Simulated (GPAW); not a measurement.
## CrGe2N4 monolayer in an electric field

Aim: the dipole that a field along the normal induces in CrGe2N4 monolayer.

Method: GPAW, PAW setups; layer in a repeated cell with vacuum, relaxation of atoms and in-plane cell, in the first sound run; inputs show where later runs differ, in GPAW 26.7.0.

## (1) The starting structure

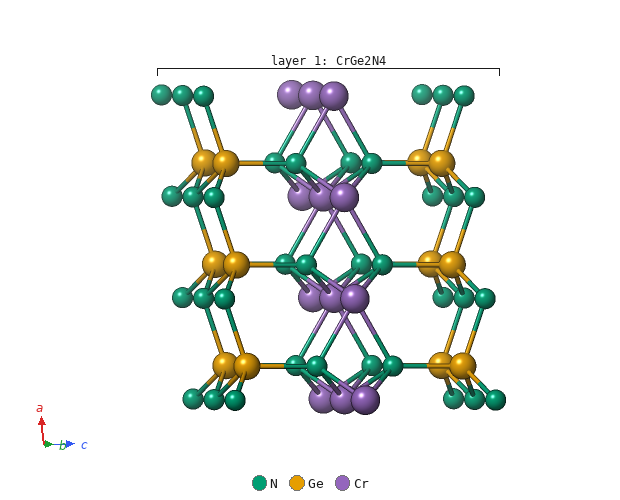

Start, viewed from the side, with the c axis across the page; nitrogen teal, germanium orange, chromium purple. 3×2×1 cells are drawn. Bonds to atoms that aren't drawn are left out. Some periodic images of atoms are drawn too.

The cell holds 7 atoms: 4 N, 2 Ge and 1 Cr. Its edges and angles: a = 3.020 Å, b = 3.020 Å, c = 22.855 Å, α = 90.0°, β = 90.0°, γ = 120.0°. Vacuum lies along c.

## (2) Relaxation

Forces are removed first; all later runs use this geometry.

The input, run.py:

```python
import json
import numpy as np
from ase import Atoms
from ase.filters import FrechetCellFilter
from ase.optimize import BFGS
from gpaw import GPAW, PW

slab = Atoms(
    ['N', 'Ge', 'N', 'Cr', 'N', 'Ge', 'N'],
    positions=[
        [0.00000, 0.00000, 8.00000],
        [-0.00000, 1.74360, 8.58776],
        [-0.00000, 1.74360, 10.42776],
        [0.00000, 0.00000, 11.42776],
        [-0.00000, 1.74360, 12.42776],
        [-0.00000, 1.74360, 14.26776],
        [0.00000, 0.00000, 14.85553]],
    cell=[[3.02, 0.0, 0.0], [-1.51, 2.6154, 0.0], [0.0, 0.0, 22.8555]],
    pbc=[True, True, True])

slab.calc = GPAW(mode=PW(600), xc='PBE', kpts={'size': (12, 12, 1), 'gamma': True},
                 occupations={'name': 'fermi-dirac', 'width': 0.05}, nbands='200%',
                 convergence={'density': 1e-05}, maxiter=200,
                 symmetry={'tolerance': 1e-3}, txt='slab.txt')
result = {}
# The in-plane cell is free; stress needs a cell that repeats along all three vectors
path = []
opt = BFGS(FrechetCellFilter(slab, mask=[1, 1, 0, 0, 0, 1]), maxstep=0.2)
opt.attach(lambda: path.append((slab.get_potential_energy(), slab.positions.tolist(), slab.get_forces().tolist())))
result['relaxed'] = bool(opt.run(fmax=0.02, steps=45))
result['path'] = path
result['cell'] = slab.cell.tolist()
print('in-plane lattice', slab.cell.cellpar().round(4)[[0, 1, 5]])
energy = slab.get_potential_energy()
fermi = slab.calc.get_fermi_level()
v = slab.calc.get_electrostatic_potential().mean((0, 1)) - fermi
n = slab.calc.get_pseudo_density().mean((0, 1))
L = slab.cell[2, 2]
z = np.arange(len(v)) * L / len(v)
low, high = slab.positions[:, 2].min(), slab.positions[:, 2].max()
below, above = np.interp([low - 5.8, high + 5.8], z, v)
slopes = [np.interp(x, z, np.gradient(v, z)) for x in (low - 5.8, high + 5.8)]
eps = np.array([[slab.calc.get_eigenvalues(k, s) for k in range(len(slab.calc.get_ibz_k_points()))]
                for s in range(slab.calc.get_number_of_spins())]) - fermi
top, bottom = eps[eps < 0].max(), eps[eps > 0].min()
dipole = slab.get_dipole_moment()[2]
print(f'energy {energy:.4f} eV, Fermi level {fermi:.4f} eV, dipole {dipole:.5f} e A')
print(f'potential 5.8 A off the faces, from the Fermi level: lower {below:.4f} eV, upper {above:.4f} eV')
print(f'slope of the potential there: lower {slopes[0]:.5f}, upper {slopes[1]:.5f} eV/A')
print(f'nearest levels on the mesh: {top:.4f} and {bottom:.4f} eV')
print('magnetic moment', round(slab.get_magnetic_moment(), 3))
result.update(energy=energy, fermi=fermi, dipole=dipole, below=below, above=above, slopes=slopes, edges=[top, bottom],
              z=z.tolist(), v=v.tolist(), n=n.tolist(), positions=slab.positions.tolist(),
              forces=slab.get_forces(apply_constraint=False).tolist(), moments=slab.get_magnetic_moments().tolist())
json.dump(result, open('result.json', 'w'))
```

The run is started by

```bash
$ OMP_NUM_THREADS=1 OPENBLAS_NUM_THREADS=1 python run.py
```

The log of the run:

```text
Step          Energy          fmax
BFGS:    0      -50.889150        2.002349
BFGS:    1      -51.019821        1.096905
BFGS:    2      -51.237603        1.059377
BFGS:    3      -51.344709        1.245389
BFGS:    4      -51.436879        1.050994
BFGS:    5      -51.489727        0.577142
BFGS:    6      -51.505619        0.278679
BFGS:    7      -51.507808        0.175049
BFGS:    8      -51.507158        0.165995
BFGS:    9      -51.503212        0.122828
BFGS:   10      -51.494344        0.101386
BFGS:   11      -51.487723        0.051761
BFGS:   12      -51.487178        0.012141
in-plane lattice [  2.9294   2.9294 120.    ]
energy -51.4865 eV, Fermi level 0.5221 eV, dipole 0.00196 e A
potential 5.8 A off the faces, from the Fermi level: lower 5.8864 eV, upper 5.8846 eV
slope of the potential there: lower -0.00022, upper 0.00113 eV/A
nearest levels on the mesh: -0.1699 and 0.1258 eV
magnetic moment 0.0
```

Run time: 27 min. Hardware: 1 thread of Intel Xeon Platinum 8259CL at 2.50GHz (Skylake/Cascade Lake), shared host; peak memory 0.74 GiB.

This run has no spin polarisation, although Cr can carry a moment.

Numbers from this step:

* dipole along the normal: 0.001960 e·Å
* levels nearest the Fermi level on the mesh: -0.1699, 0.1258 eV from the Fermi level

The electrostatic potential energy of an electron (without an applied field's), less the Fermi level, planar mean oscillates, so the rows of the table below give means over windows of 1.19 Å about each position, cut where the curve ends. Its maxima inside the range that stand out by 2 % of the span (Å: eV): 9.6: 0.446, 10.8: -6.85, 12.1: -6.85, 13.3: 0.444. Its minima: 8.4: -24.0, 10.3: -12.3, 11.4: -17.9, 12.5: -12.3, 14.5: -24.0.

The electrostatic potential energy of an electron (without an applied field's), less the Fermi level, planar mean by z; means over each step:

```
z (Å)  electrostatic potential energy of an electron (without an applied field's), less the Fermi level, planar mean (eV)
 0.59                                                                                                                5.89
 1.78                                                                                                                5.89
 2.97                                                                                                                5.89
 4.17                                                                                                                5.88
 5.35                                                                                                                5.86
 6.54                                                                                                                4.57
 7.73                                                                                                               -14.8
 8.93                                                                                                               -10.8
10.12                                                                                                               -5.96
11.30                                                                                                               -13.1
12.49                                                                                                               -7.61
13.69                                                                                                               -6.08
14.88                                                                                                               -19.0
16.06                                                                                                                2.85
17.25                                                                                                                5.82
18.44                                                                                                                5.88
19.63                                                                                                                5.88
20.82                                                                                                                5.88
22.01                                                                                                                5.89
```

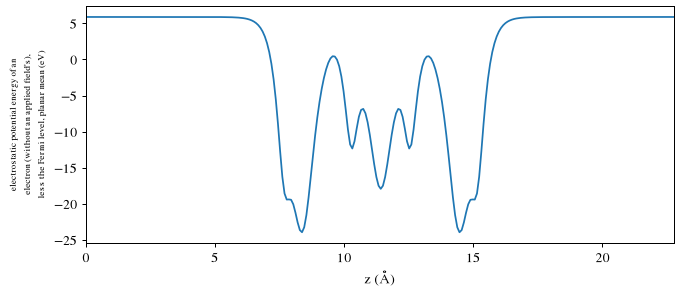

Electrostatic potential energy of an electron (without an applied field's), less the Fermi level, planar mean against z.

The pseudo valence density, planar mean oscillates, so the rows of the table below give means over windows of 2 Å about each position, cut where the curve ends. Its maxima inside the range that stand out by 2 % of the span (Å: e/Å³): 7.8: 0.905, 8.8: 0.325, 10.5: 0.749, 11.5: 0.613, 12.4: 0.749, 14.1: 0.325, 15.1: 0.905. Its minima: 8.5: 0.132, 9.3: 0.221, 11.0: 0.528, 11.9: 0.528, 13.5: 0.221, 14.4: 0.132.

Pseudo valence density, planar mean against z; means over each step:

```
z (Å)  pseudo valence density, planar mean (e/Å³)
    4                                      4.0e-5
    6                                      0.0337
    8                                       0.498
   10                                       0.489
   12                                       0.613
   14                                       0.353
   16                                       0.300
   18                                      6.7e-4
   20                                      1.4e-6
```

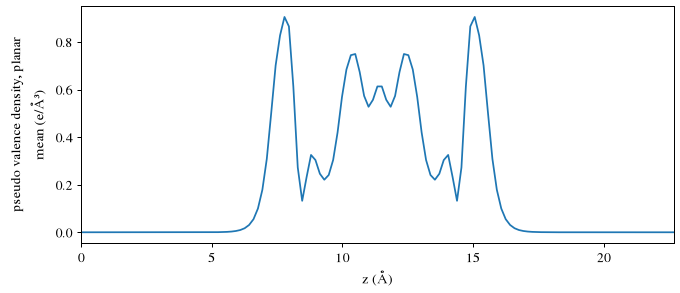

Pseudo valence density, planar mean against z.

The relaxation lowered the energy of the cell by 0.604 eV (energies extrapolated to zero smearing; the optimiser's log prints free energies). The largest force left on a free atom is 0.012 eV/Å.

## (3) Plane waves, PBE

The work function is the vacuum plateau of the electrostatic potential less the Fermi level; a dipole layer lets the two faces have plateaus of their own.

This step: GPAW, PAW setups; slab in vacuum (GPAW 26.7.0).

The cell differs from the one that the last finished run ended in (c 22.855 → 23.475 Å).

run.py, as its differences from that of step 2:

```diff
@@ -3,4 +3,2 @@
 from ase import Atoms
-from ase.filters import FrechetCellFilter
-from ase.optimize import BFGS
 from gpaw import GPAW, PW
@@ -10,25 +8,18 @@
     positions=[
-        [0.00000, 0.00000, 8.00000],
-        [-0.00000, 1.74360, 8.58776],
-        [-0.00000, 1.74360, 10.42776],
-        [0.00000, 0.00000, 11.42776],
-        [-0.00000, 1.74360, 12.42776],
-        [-0.00000, 1.74360, 14.26776],
-        [0.00000, 0.00000, 14.85553]],
-    cell=[[3.02, 0.0, 0.0], [-1.51, 2.6154, 0.0], [0.0, 0.0, 22.8555]],
-    pbc=[True, True, True])
+        [-0.00000, 0.00000, 8.00000],
+        [-0.00000, 1.69131, 8.70904],
+        [-0.00000, 1.69131, 10.60282],
+        [-0.00000, -0.00000, 11.73759],
+        [-0.00000, 1.69131, 12.87236],
+        [-0.00000, 1.69131, 14.76615],
+        [-0.00000, 0.00000, 15.47519]],
+    cell=[[2.92943, -0.0, 0.0], [-1.46471, 2.53696, 0.0], [0.0, 0.0, 23.4752]],
+    pbc=[True, True, False])
 
-slab.calc = GPAW(mode=PW(600), xc='PBE', kpts={'size': (12, 12, 1), 'gamma': True},
+slab.calc = GPAW(mode=PW(500), xc='PBE', kpts={'size': (12, 12, 1), 'gamma': True},
                  occupations={'name': 'fermi-dirac', 'width': 0.05}, nbands='200%',
                  convergence={'density': 1e-05}, maxiter=200,
+                 poissonsolver={'dipolelayer': 'xy'},
                  symmetry={'tolerance': 1e-3}, txt='slab.txt')
 result = {}
-# The in-plane cell is free; stress needs a cell that repeats along all three vectors
-path = []
-opt = BFGS(FrechetCellFilter(slab, mask=[1, 1, 0, 0, 0, 1]), maxstep=0.2)
-opt.attach(lambda: path.append((slab.get_potential_energy(), slab.positions.tolist(), slab.get_forces().tolist())))
-result['relaxed'] = bool(opt.run(fmax=0.02, steps=45))
-result['path'] = path
-result['cell'] = slab.cell.tolist()
-print('in-plane lattice', slab.cell.cellpar().round(4)[[0, 1, 5]])
 energy = slab.get_potential_energy()
```

The log of the run:

```text
energy -49.8185 eV, Fermi level 0.3814 eV, dipole 0.00135 e A
potential 5.8 A off the faces, from the Fermi level: lower 5.8547 eV, upper 5.8611 eV
slope of the potential there: lower -0.00098, upper 0.00098 eV/A
nearest levels on the mesh: -0.1734 and 0.1269 eV
magnetic moment 0.0
```

Wall time 95 s (1 thread); peak memory 0.25 GiB.

Numbers from this step:

- dipole along the normal: 0.001355 e·Å
- levels nearest the Fermi level on the mesh: -0.1734, 0.1269 eV from the Fermi level
- upper work function: 5.861 eV
- lower work function: 5.855 eV

The electrostatic potential energy of an electron (without an applied field's), less the Fermi level, planar mean oscillates, so the rows of the table below give means over windows of 1.13 Å about each position, cut where the curve ends. Its maxima inside the range that stand out by 2 % of the span (Å: eV): 10.0: 0.401, 11.1: -6.96, 12.4: -6.95, 13.5: 0.405. Its minima: 8.6: -23.9, 10.6: -12.4, 11.7: -17.9, 12.9: -12.4, 14.8: -23.9.

Table of electrostatic potential energy of an electron (without an applied field's), less the Fermi level, planar mean by z; means over each step:

```
z (Å)  electrostatic potential energy of an electron (without an applied field's), less the Fermi level, planar mean (eV)
 0.56                                                                                                                5.86
 1.69                                                                                                                5.86
 2.82                                                                                                                5.85
 3.95                                                                                                                5.85
 5.08                                                                                                                5.85
 6.21                                                                                                                5.70
 7.34                                                                                                              -0.465
 8.47                                                                                                               -20.5
 9.60                                                                                                               -3.98
10.73                                                                                                               -8.27
11.86                                                                                                               -13.3
12.99                                                                                                               -6.50
14.12                                                                                                               -8.37
15.25                                                                                                               -18.3
16.38                                                                                                                3.06
17.52                                                                                                                5.79
18.64                                                                                                                5.85
19.77                                                                                                                5.86
20.90                                                                                                                5.86
22.04                                                                                                                5.86
23.16                                                                                                                5.86
```

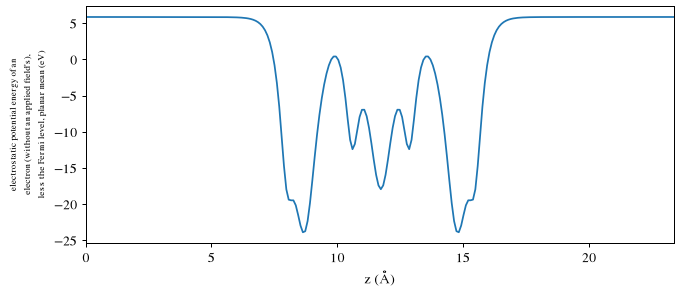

Electrostatic potential energy of an electron (without an applied field's), less the Fermi level, planar mean, plotted against z.

The pseudo valence density, planar mean oscillates, so the rows of the table below give means over windows of 2.5 Å about each position, cut where the curve ends. Its maxima inside the range that stand out by 2 % of the span (Å: e/Å³): 8.1: 0.895, 9.2: 0.325, 10.7: 0.752, 11.6: 0.611, 12.8: 0.752, 14.3: 0.325, 15.4: 0.895. Its minima: 8.8: 0.147, 9.6: 0.224, 11.3: 0.532, 12.2: 0.532, 13.9: 0.224, 14.6: 0.147.

The pseudo valence density, planar mean by z; means over each step:

```
z (Å)  pseudo valence density, planar mean (e/Å³)
  2.5                                      1.5e-6
  5.0                                      7.3e-4
  7.5                                       0.367
 10.0                                       0.436
 12.5                                       0.560
 15.0                                       0.446
 17.5                                      0.0206
 20.0                                      6.3e-6
```

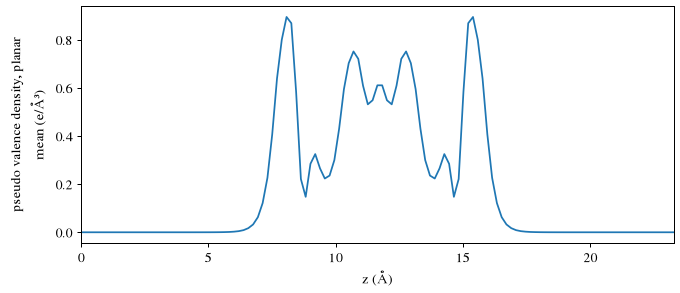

Pseudo valence density, planar mean, plotted against z.

Force by atom:

```
atom  x (eV/Å)  y (eV/Å)  z (eV/Å)    size
  N1    0.0000    0.0000   -0.0102  0.0102
 Ge2    0.0000    0.0000    0.0581  0.0581
  N3    0.0000    0.0000   -0.0484  0.0484
 Cr4    0.0000    0.0000    0.0000  0.0000
  N5    0.0000    0.0000    0.0484  0.0484
 Ge6    0.0000    0.0000   -0.0581  0.0581
  N7    0.0000    0.0000    0.0102  0.0102
```

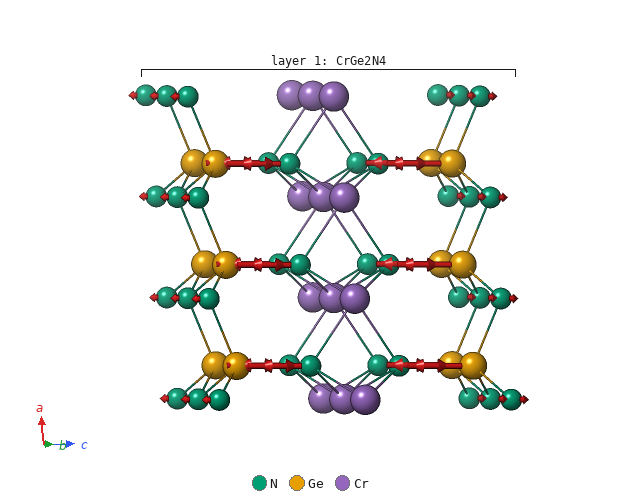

Force as arrows, the longest 0.0581 eV/Å. Bonds to atoms that aren't drawn are left out. 3×2×1 cells are drawn. Some periodic images of atoms are drawn too.

The potential is flat to 9.8e-4 eV/Å where it is read, so the vacuum is wide enough.

(Part 1 of 3 ends here.)

[Logs are printed without paths, hosts, clocks, repeated set-up lines and the standing remarks that a program may print on its own settings, such as how far it seeks lower states.]

[Hosts, paths, dates, database ids (printed as entryN), source tags and the programs' standing remarks are cut or masked in the printed files.]
